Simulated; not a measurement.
## C₂H₆GeOS: nudged elastic band

The run: nudged elastic band of C₂H₆GeOS. Method and program: RKS PBE0-D4/def2-SVP.

It belongs to a series of runs on one base structure; here: band between the two ends. Figures and captions count atoms from 1; the log counts them from 0 in places.

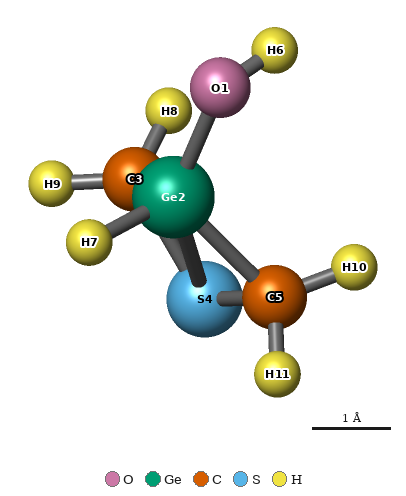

**Figure 1.** The starting structure (ball-and-stick view, seen at a tilt; atoms are numbered from 1 in the order of the input). Sticks mark near contacts.

Summary:

| quantity | value |
| --- | --- |
| outcome | converged |
| highest image above the start | 3.606 eV |
| highest image above the end | 1.119 eV |
| hardware | 2 threads of Intel Xeon (Sapphire Rapids), 16 GiB of memory available, shared host |
| wall time | 6.4 min (CPU time 12 min) |
| peak memory | 0.34 GiB |

Remarks:

Whether the highest image is a saddle point, and of what order, was not checked.

Input file:
```yaml
crystal:
  periodic: [false, false, false]
  atoms:
    - { symbol: O, position_ang: [-0.57084, 2.071251, 0.747085] }
    - { symbol: Ge, position_ang: [0.408455, 0.624753, 0.408173] }
    - { symbol: C, position_ang: [-0.316905, -1.143698, 0.892758] }
    - { symbol: S, position_ang: [0.198807, -1.809521, -0.741743] }
    - { symbol: C, position_ang: [0.40518, -0.113166, -1.420453] }
    - { symbol: H, position_ang: [-1.479302, 2.006207, 0.434698] }
    - { symbol: H, position_ang: [1.785441, 0.963334, 0.987978] }
    - { symbol: H, position_ang: [-1.409864, -1.175795, 1.027658] }
    - { symbol: H, position_ang: [0.165076, -1.66806, 1.730728] }
    - { symbol: H, position_ang: [-0.45159, 0.192058, -2.042191] }
    - { symbol: H, position_ang: [1.330843, -0.004263, -2.00419] }
basis:
  gaussian: { orbitals: def2-SVP }
hamiltonian:
  xc: pbe0
  dispersion: d4
neb:
  order_check: false
  images: 7
  f_tol: 0.03
  max_iterations: 60
  final_atoms:
    - { symbol: O, position_ang: [-0.52405471, 2.13431734, 0.75262378] }
    - { symbol: Ge, position_ang: [0.58381465, 0.75003113, 0.4968054] }
    - { symbol: C, position_ang: [0.16046007, -0.96812328, 1.13767566] }
    - { symbol: S, position_ang: [-0.25135285, -1.68435608, -0.35025313] }
    - { symbol: C, position_ang: [0.28574628, -0.19143526, -1.26468401] }
    - { symbol: H, position_ang: [-1.41074355, 1.8354952, 0.98391719] }
    - { symbol: H, position_ang: [1.95019132, 1.42626486, 0.68739507] }
    - { symbol: H, position_ang: [-1.61680555, -1.52394472, -0.69163179] }
    - { symbol: H, position_ang: [0.18770147, -1.56810931, 2.04678876] }
    - { symbol: H, position_ang: [-0.49820622, 0.164998, -1.94978448] }
    - { symbol: H, position_ang: [1.19855008, -0.43203788, -1.82835145] }
  initial_path:
    images:
      - { positions_ang: [[-0.57084, 2.071251, 0.747085], [0.408455, 0.624753, 0.408173], [-0.316905, -1.143698, 0.892758], [0.198807, -1.809521, -0.741743], [0.40518, -0.113166, -1.420453], [-1.479302, 2.006207, 0.434698], [1.785441, 0.963334, 0.987978], [-1.409864, -1.175795, 1.027658], [0.165076, -1.66806, 1.730728], [-0.45159, 0.192058, -2.042191], [1.330843, -0.004263, -2.00419]] }
      - { positions_ang: [[-0.56717025, 2.08345727, 0.7226228], [0.43937815, 0.66754194, 0.41956361], [-0.30986608, -1.07641043, 0.91530037], [0.05783306, -1.77007114, -0.72015128], [0.38278717, -0.1126737, -1.37915648], [-1.47616541, 1.96401928, 0.39970411], [1.84490404, 0.98356671, 0.96948817], [-1.42808194, -1.366478, 0.90524936], [0.23488574, -1.6108834, 1.71748924], [-0.43286334, 0.25732974, -2.00143316], [1.31965987, -0.07629825, -1.92817574]] }
      - { positions_ang: [[-0.5635005, 2.09566353, 0.6981606], [0.4703013, 0.71033087, 0.43095421], [-0.30282716, -1.00912286, 0.93784273], [-0.08314089, -1.73062127, -0.69855955], [0.36039434, -0.11218141, -1.33785996], [-1.47302883, 1.92183155, 0.36471022], [1.90436708, 1.00379942, 0.95099834], [-1.44629988, -1.55716101, 0.78284071], [0.30469548, -1.55370681, 1.70425048], [-0.41413667, 0.32260149, -1.96067531], [1.30847673, -0.14833351, -1.85216148]] }
      - { positions_ang: [[-0.55983075, 2.1078698, 0.6736984], [0.50122445, 0.75311981, 0.44234482], [-0.29578824, -0.94183528, 0.9603851], [-0.22411483, -1.69117141, -0.67696783], [0.33800151, -0.11168911, -1.29656344], [-1.46989224, 1.87964383, 0.32971632], [1.96383012, 1.02403212, 0.93250851], [-1.46451782, -1.74784401, 0.66043207], [0.37450522, -1.49653021, 1.69101173], [-0.39541001, 0.38787323, -1.91991747], [1.2972936, -0.22036876, -1.77614722]] }
      - { positions_ang: [[-0.556161, 2.12007607, 0.64923621], [0.53214759, 0.79590875, 0.45373543], [-0.28874932, -0.87454771, 0.98292747], [-0.36508877, -1.65172155, -0.6553761], [0.31560868, -0.11119682, -1.25526692], [-1.46675566, 1.83745611, 0.29472243], [2.02329315, 1.04426483, 0.91401868], [-1.48273576, -1.93852702, 0.53802343], [0.44431496, -1.43935361, 1.67777297], [-0.37668334, 0.45314497, -1.87915963], [1.28611046, -0.29240401, -1.70013296]] }
      - { positions_ang: [[-0.54813442, 2.12363639, 0.6750831], [0.54506436, 0.78443934, 0.46450292], [-0.17644697, -0.8979416, 1.02161452], [-0.33665479, -1.65988018, -0.57909536], [0.30814308, -0.13125643, -1.25762119], [-1.45275263, 1.83696588, 0.46702112], [2.0050177, 1.13976484, 0.85736278], [-1.51625321, -1.83488144, 0.23060962], [0.38016158, -1.47154254, 1.77002692], [-0.40706406, 0.38110823, -1.89681584], [1.26422037, -0.32731248, -1.73218758]] }
      - { positions_ang: [[-0.54010785, 2.12719671, 0.70092999], [0.55798112, 0.77296994, 0.47527041], [-0.06414463, -0.92133549, 1.06030157], [-0.30822081, -1.66803881, -0.50281462], [0.30067748, -0.15131604, -1.25997546], [-1.4387496, 1.83647565, 0.63931981], [1.98674224, 1.23526484, 0.80070687], [-1.54977065, -1.73123587, -0.07680418], [0.31600821, -1.50373146, 1.86228086], [-0.43744478, 0.30907148, -1.91447206], [1.24233027, -0.36222095, -1.7642422]] }
      - { positions_ang: [[-0.53208128, 2.13075702, 0.72677688], [0.57089788, 0.76150053, 0.4860379], [0.04815772, -0.94472939, 1.09898861], [-0.27978683, -1.67619744, -0.42653387], [0.29321188, -0.17137565, -1.26232973], [-1.42474658, 1.83598543, 0.8116185], [1.96846678, 1.33076485, 0.74405097], [-1.5832881, -1.6275903, -0.38421799], [0.25185484, -1.53592039, 1.95453481], [-0.4678255, 0.23703474, -1.93212827], [1.22044018, -0.39712941, -1.79629682]] }
      - { positions_ang: [[-0.52405471, 2.13431734, 0.75262378], [0.58381465, 0.75003113, 0.4968054], [0.16046007, -0.96812328, 1.13767566], [-0.25135285, -1.68435608, -0.35025313], [0.28574628, -0.19143526, -1.26468401], [-1.41074355, 1.8354952, 0.98391719], [1.95019132, 1.42626486, 0.68739507], [-1.61680555, -1.52394472, -0.69163179], [0.18770147, -1.56810931, 2.04678876], [-0.49820622, 0.164998, -1.94978448], [1.19855008, -0.43203788, -1.82835145]] }
```

Launch command:
```bash
dft run input.yaml --threads 2 --pin off --max-ram 3072MiB --backend cpu --events-out ev --progress --plain --runs-dir out
```

Log:
```
Engine: dft, x86_64-unknown-linux-gnu
Functional definition: PBE0
  parameter a = 0.25
  parameter kappa = 0.804
  parameter beta = 0.06672455060314922
  exchange = (1 - a)*pbe_x(kappa = kappa, mu = beta*pi^2/3) + a*exact_x
  correlation = pbe_c(beta = beta)
1301 factors; integrals over basis functions are off by at most 4.6e-4 eV
mean field evaluation 1: about -71534.7860 eV, gradient 6.5e1 eV
mean field evaluation 2: about -71526.0821 eV, gradient 9.1e1 eV
mean field evaluation 4: about -71543.2369 eV, gradient 4.6e0 eV
mean field evaluation 8: about -71543.2999 eV, gradient 6.6e-2 eV
mean field -71543.29988945 eV, -2629.1677771468 hartree, gradient 2.8e-5 eV, S^2 0.000000; 0 other end points of the search recorded, 0 dependent functions left out
the calculation of the forces begins
reference -71543.29991598 eV, -2629.1677781218 hartree; 37, 37 occupied and 85, 85 virtual orbitals, 1301 factors
1303 factors; integrals over basis functions are off by at most 8.2e-4 eV
mean field evaluation 16: about -71529.9644 eV, gradient 7.1e1 eV
mean field evaluation 32: about -71540.8030 eV, gradient 1.4e-5 eV
mean field -71540.80298582 eV, -2629.0760176308 hartree, gradient 1.4e-5 eV, S^2 0.000000; 0 other end points of the search recorded, 0 dependent functions left out
[... from here on the field's lines of each further geometry are left out, up to the last ...]
NEB iter   1: max|band force component| = 4.327e0 eV/Å  barrier→ = 5.2213 eV  barrier← = 2.7338 eV  Δτ_max = 0.2000 Å  (259 SCF iters)
NEB iter   2: max|band force component| = 3.640e0 eV/Å  barrier→ = 4.0489 eV  barrier← = 1.5614 eV  Δτ_max = 0.2000 Å  (225 SCF iters)
NEB iter   3: max|band force component| = 4.921e0 eV/Å  barrier→ = 3.6172 eV  barrier← = 1.1297 eV  Δτ_max = 0.1005 Å  (214 SCF iters)
NEB iter   4: max|band force component| = 2.821e0 eV/Å  barrier→ = 3.5107 eV  barrier← = 1.0232 eV  Δτ_max = 0.2000 Å  (212 SCF iters)
NEB iter   5: max|band force component| = 1.583e0 eV/Å  barrier→ = 3.6233 eV  barrier← = 1.1358 eV  Δτ_max = 0.1987 Å  (214 SCF iters)
NEB iter   6: max|band force component| = 1.286e0 eV/Å  barrier→ = 3.6991 eV  barrier← = 1.2116 eV  Δτ_max = 0.1305 Å  (221 SCF iters)
NEB iter   7: max|band force component| = 2.843e0 eV/Å  barrier→ = 3.8112 eV  barrier← = 1.3237 eV  Δτ_max = 0.0656 Å  (221 SCF iters)
NEB iter   8: max|band force component| = 6.697e-1 eV/Å  barrier→ = 3.6536 eV  barrier← = 1.1662 eV  Δτ_max = 0.1321 Å  (216 SCF iters)
NEB iter   9: max|band force component| = 5.578e-1 eV/Å  barrier→ = 3.5629 eV  barrier← = 1.0754 eV  Δτ_max = 0.0795 Å  (217 SCF iters)
NEB iter  10: max|band force component| = 1.055e0 eV/Å  barrier→ = 3.4790 eV  barrier← = 0.9915 eV  CI = image 6  Δτ_max = 0.0993 Å  (216 SCF iters)
NEB iter  11: max|band force component| = 6.982e-1 eV/Å  barrier→ = 3.5943 eV  barrier← = 1.1069 eV  CI = image 6  Δτ_max = 0.0908 Å  (209 SCF iters)
NEB iter  12: max|band force component| = 3.656e-1 eV/Å  barrier→ = 3.6216 eV  barrier← = 1.1341 eV  CI = image 6  Δτ_max = 0.0566 Å  (211 SCF iters)
NEB iter  13: max|band force component| = 1.921e-1 eV/Å  barrier→ = 3.6105 eV  barrier← = 1.1230 eV  CI = image 6  Δτ_max = 0.0428 Å  (212 SCF iters)
NEB iter  14: max|band force component| = 3.678e-1 eV/Å  barrier→ = 3.6125 eV  barrier← = 1.1250 eV  CI = image 6  Δτ_max = 0.0214 Å  (212 SCF iters)
NEB iter  15: max|band force component| = 1.493e-1 eV/Å  barrier→ = 3.6075 eV  barrier← = 1.1201 eV  CI = image 6  Δτ_max = 0.0138 Å  (206 SCF iters)
the calculation of the forces begins
reference -71540.35774523 eV, -2629.0596553411 hartree; 37, 37 occupied and 85, 85 virtual orbitals, 1302 factors
1303 factors; integrals over basis functions are off by at most 7.3e-4 eV
mean field evaluation 992: about -71501.8662 eV, gradient 1.2e2 eV
mean field -71539.68515495 eV, -2629.0349381042 hartree, gradient 1.1e-5 eV, S^2 0.000000; 1 other end points of the search recorded, 0 dependent functions left out
the calculation of the forces begins
reference -71539.68518182 eV, -2629.0349390918 hartree; 37, 37 occupied and 85, 85 virtual orbitals, 1303 factors
NEB iter  16: max|band force component| = 2.024e-2 eV/Å  barrier→ = 3.6064 eV  barrier← = 1.1189 eV  CI = image 6  Δτ_max = 0.0000 Å  (402 SCF iters)
```

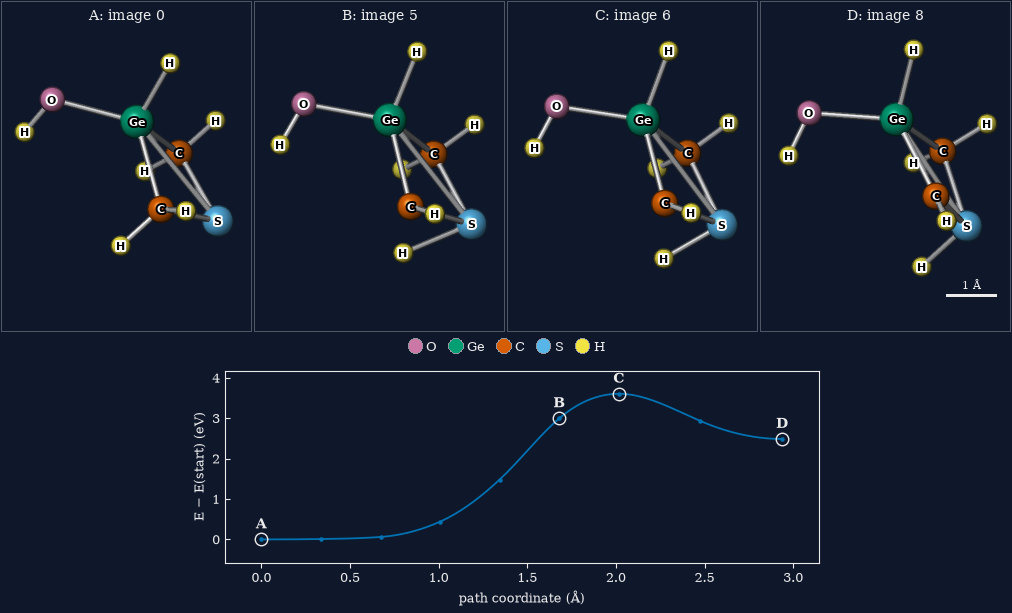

**Figure 2.** Images of the last band (counted from 0; ball-and-stick, seen at a tilt) above the energy along the path; the line is a cubic interpolation that uses the forces. The highest image is number 6, 3.606 eV above the start and 1.119 eV above the end (the climbing image); the end lies 2.487 eV above the start. The path is 2.94 Å long. The band converged in 16 iterations.

```
Total energy: -71539.92719031 eV, -2629.0438327397 hartree
Atom 0 at    -0.509140     2.151493     0.722682 Å, force    -0.007261     0.002861     0.001435 eV/Å
Atom 1 at     0.504742     0.709600     0.460798 Å, force     0.010572    -0.003374    -0.000614 eV/Å
Atom 2 at    -0.270890    -0.880644     1.176285 Å, force    -0.003775    -0.007308    -0.000831 eV/Å
Atom 3 at    -0.080008    -1.814142    -0.575790 Å, force     0.004055    -0.012895    -0.000119 eV/Å
Atom 4 at     0.320666    -0.192368    -1.326982 Å, force     0.015085     0.002825    -0.011024 eV/Å
Atom 5 at    -1.402716     1.867316     0.951839 Å, force    -0.001570     0.005582     0.000737 eV/Å
Atom 6 at     1.926890     1.278811     0.652980 Å, force    -0.000657     0.000949     0.001131 eV/Å
Atom 7 at    -1.338308    -1.481264    -0.115540 Å, force    -0.015092     0.003453     0.007460 eV/Å
Atom 8 at     0.132107    -1.513711     1.979182 Å, force     0.001844     0.001654     0.003924 eV/Å
Atom 9 at    -0.473876     0.132182    -2.012726 Å, force    -0.002043    -0.001518     0.001214 eV/Å
Atom 10 at     1.255834    -0.314173    -1.892226 Å, force    -0.001158     0.007770    -0.003312 eV/Å
Dipole moment:    -0.030397    -0.425382    -0.455239 e Å
this run last wrote the band of iteration 16 to [file]
```

The last band as extended XYZ (Å, eV, eV/Å):
```
11
Properties=species:S:1:pos:R:3:forces:R:3 image=0 energy=-71543.53351
O    -0.5708    2.0713    0.7471    0.0084   0.0002   0.0025
Ge    0.4085    0.6248    0.4082   -0.0193   0.0015  -0.0068
C    -0.3169   -1.1437    0.8928   -0.0084  -0.0011   0.0031
S     0.1988   -1.8095   -0.7417    0.0039  -0.0031  -0.0003
C     0.4052   -0.1132   -1.4205   -0.0069   0.0036  -0.0065
H    -1.4793    2.0062    0.4347    0.0026  -0.0056  -0.0016
H     1.7854    0.9633    0.9880    0.0089   0.0036   0.0058
H    -1.4099   -1.1758    1.0277    0.0086   0.0009   0.0001
H     0.1651   -1.6681    1.7307   -0.0022   0.0009  -0.0005
H    -0.4516    0.1921   -2.0422    0.0069  -0.0020   0.0040
H     1.3308   -0.0043   -2.0042   -0.0023   0.0010   0.0004
11
Properties=species:S:1:pos:R:3:forces:R:3 image=1 energy=-71543.52386
O    -0.5492    2.0970    0.7370    0.0028   0.0026   0.0031
Ge    0.4110    0.6415    0.3793   -0.0029  -0.0046   0.0037
C    -0.3364   -1.1135    0.8733    0.0018  -0.0047   0.0031
S     0.3088   -1.8167   -0.6986   -0.0080   0.0034  -0.0056
C     0.4212   -0.1349   -1.4349   -0.0023   0.0056   0.0001
H    -1.4988    1.9615    0.6548   -0.0026   0.0126  -0.0442
H     1.8053    0.9663    0.9261   -0.0047  -0.0181   0.0180
H    -1.4375   -1.1409    0.9061    0.0009  -0.0080   0.0273
H     0.0650   -1.6182    1.7634    0.0207  -0.0061  -0.0053
H    -0.4582    0.1040   -2.0530   -0.0026   0.0066   0.0005
H     1.3341   -0.0029   -2.0332   -0.0033   0.0107  -0.0008
11
Properties=species:S:1:pos:R:3:forces:R:3 image=2 energy=-71543.47258
O    -0.5564    2.1007    0.7179   -0.0103   0.0001  -0.0200
Ge    0.4260    0.6591    0.3571   -0.0150  -0.0263  -0.0249
C    -0.3456   -1.0853    0.8628   -0.0104  -0.0239  -0.0307
S     0.3463   -1.8342   -0.6663    0.0835   0.0313   0.0079
C     0.4317   -0.1684   -1.4353    0.0405   0.0209  -0.0433
H    -1.4842    1.8948    0.8712   -0.0285   0.0244  -0.0741
H     1.8307    1.0554    0.8317   -0.0252  -0.1415   0.0897
H    -1.4424   -1.0979    0.7728   -0.0783   0.0945   0.2612
H    -0.0392   -1.5835    1.7939    0.0328  -0.0319  -0.0598
H    -0.4487    0.0656   -2.0540   -0.0025  -0.0641  -0.0239
H     1.3470   -0.0633   -2.0315    0.0134   0.1165  -0.0822
11
Properties=species:S:1:pos:R:3:forces:R:3 image=3 energy=-71543.09243
O    -0.5420    2.1176    0.7250   -0.0395  -0.0814  -0.0261
Ge    0.4448    0.6766    0.3709   -0.0631  -0.1046  -0.2073
C    -0.3409   -1.0620    0.8972    0.1311  -0.3201  -0.4348
S     0.2691   -1.8643   -0.6629    0.7436   0.0168   0.0318
C     0.3978   -0.1945   -1.3994    0.1781  -0.0093  -0.2155
H    -1.4532    1.8815    0.9254   -0.0885   0.0706  -0.0587
H     1.8576    1.1695    0.7481   -0.1269  -0.3375   0.1723
H    -1.3806   -1.1679    0.5646   -0.5295   0.6668   1.3840
H    -0.0675   -1.5469    1.8509   -0.3012  -0.1126  -0.2722
H    -0.4506    0.1083   -2.0333   -0.0252  -0.1759  -0.0531
H     1.3309   -0.1747   -1.9660    0.1211   0.3870  -0.3204
11
Properties=species:S:1:pos:R:3:forces:R:3 image=4 energy=-71542.04967
O    -0.5260    2.1409    0.7156   -0.0471  -0.0876   0.0108
Ge    0.4600    0.6929    0.3982   -0.2057  -0.1439  -0.4508
C    -0.3644   -1.0016    0.9793   -0.1647  -0.8249  -1.2363
S     0.1409   -1.8732   -0.6579    1.5180  -0.2548  -0.3028
C     0.3645   -0.2047   -1.3644    0.1996  -0.0645  -0.3138
H    -1.4293    1.8818    0.9253   -0.1035   0.1088  -0.0415
H     1.8849    1.2222    0.7056   -0.2270  -0.4227   0.2114
H    -1.2993   -1.2676    0.3536   -0.2637   1.3617   2.9970
H    -0.0180   -1.5146    1.9060   -0.8423  -0.0517  -0.4968
H    -0.4522    0.1234   -2.0242   -0.0387  -0.0739  -0.0451
H     1.3043   -0.2564   -1.9168    0.1751   0.4534  -0.3321
11
Properties=species:S:1:pos:R:3:forces:R:3 image=5 energy=-71540.53482
O    -0.5163    2.1497    0.7157   -0.0313  -0.0420   0.0230
Ge    0.4800    0.7032    0.4313   -0.2356  -0.0888  -0.3526
C    -0.3444   -0.9339    1.0817   -0.7543  -0.6492  -1.0876
S     0.0146   -1.8533   -0.6322    1.0335  -0.4387  -0.6887
C     0.3400   -0.2015   -1.3416    0.1233  -0.0633  -0.2049
H    -1.4142    1.8753    0.9353   -0.0591   0.0714  -0.0275
H     1.9079    1.2551    0.6758   -0.1623  -0.2903   0.1511
H    -1.2795   -1.3750    0.1230    0.6566   1.2206   2.7873
H     0.0597   -1.5082    1.9471   -0.6759   0.0088  -0.4146
H    -0.4611    0.1275   -2.0179   -0.0084   0.0041  -0.0174
H     1.2786   -0.2956   -1.8977    0.1135   0.2676  -0.1683
11
Properties=species:S:1:pos:R:3:forces:R:3 image=6 energy=-71539.92716
O    -0.5091    2.1515    0.7227   -0.0073   0.0029   0.0014
Ge    0.5047    0.7096    0.4608    0.0106  -0.0034  -0.0006
C    -0.2709   -0.8806    1.1763   -0.0038  -0.0073  -0.0008
S    -0.0800   -1.8141   -0.5758    0.0041  -0.0129  -0.0001
C     0.3207   -0.1924   -1.3270    0.0151   0.0028  -0.0110
H    -1.4027    1.8673    0.9518   -0.0016   0.0056   0.0007
H     1.9269    1.2788    0.6530   -0.0007   0.0009   0.0011
H    -1.3383   -1.4813   -0.1155   -0.0151   0.0035   0.0075
H     0.1321   -1.5137    1.9792    0.0018   0.0017   0.0039
H    -0.4739    0.1322   -2.0127   -0.0020  -0.0015   0.0012
H     1.2558   -0.3142   -1.8922   -0.0012   0.0078  -0.0033
11
Properties=species:S:1:pos:R:3:forces:R:3 image=7 energy=-71540.60096
O    -0.5040    2.1605    0.7403   -0.0094   0.0647   0.0012
Ge    0.5352    0.7294    0.4892    0.1360   0.1108   0.1082
C    -0.0923   -0.9013    1.1617    0.7944  -0.0610  -0.0310
S    -0.1477   -1.7188   -0.4066   -0.2879   0.4002   0.8256
C     0.3013   -0.1817   -1.3048   -0.0609   0.0057   0.1038
H    -1.3921    1.8649    0.9748    0.0164   0.0160   0.0206
H     1.9471    1.3091    0.6547    0.0725   0.1767  -0.0095
H    -1.4868   -1.5887   -0.4252   -0.6589  -0.4977  -1.3692
H     0.1659   -1.5316    2.0094    0.1391  -0.0133   0.1888
H    -0.4916    0.1407   -1.9958   -0.0550  -0.0370   0.0662
H     1.2303   -0.3394   -1.8770   -0.0863  -0.1650   0.0953
11
Properties=species:S:1:pos:R:3:forces:R:3 image=8 energy=-71541.04602
O    -0.5241    2.1343    0.7526   -0.0171   0.0082   0.0038
Ge    0.5838    0.7500    0.4968    0.0003  -0.0003  -0.0037
C     0.1605   -0.9681    1.1377   -0.0041  -0.0046   0.0002
S    -0.2514   -1.6844   -0.3503    0.0080   0.0007   0.0005
C     0.2857   -0.1914   -1.2647   -0.0024  -0.0039   0.0001
H    -1.4107    1.8355    0.9839    0.0145  -0.0019  -0.0027
H     1.9502    1.4263    0.6874    0.0014  -0.0010  -0.0011
H    -1.6168   -1.5239   -0.6916   -0.0032   0.0041  -0.0054
H     0.1877   -1.5681    2.0468    0.0026   0.0020  -0.0024
H    -0.4982    0.1650   -1.9498    0.0052  -0.0018   0.0081
H     1.1986   -0.4320   -1.8284   -0.0051  -0.0014   0.0026
```
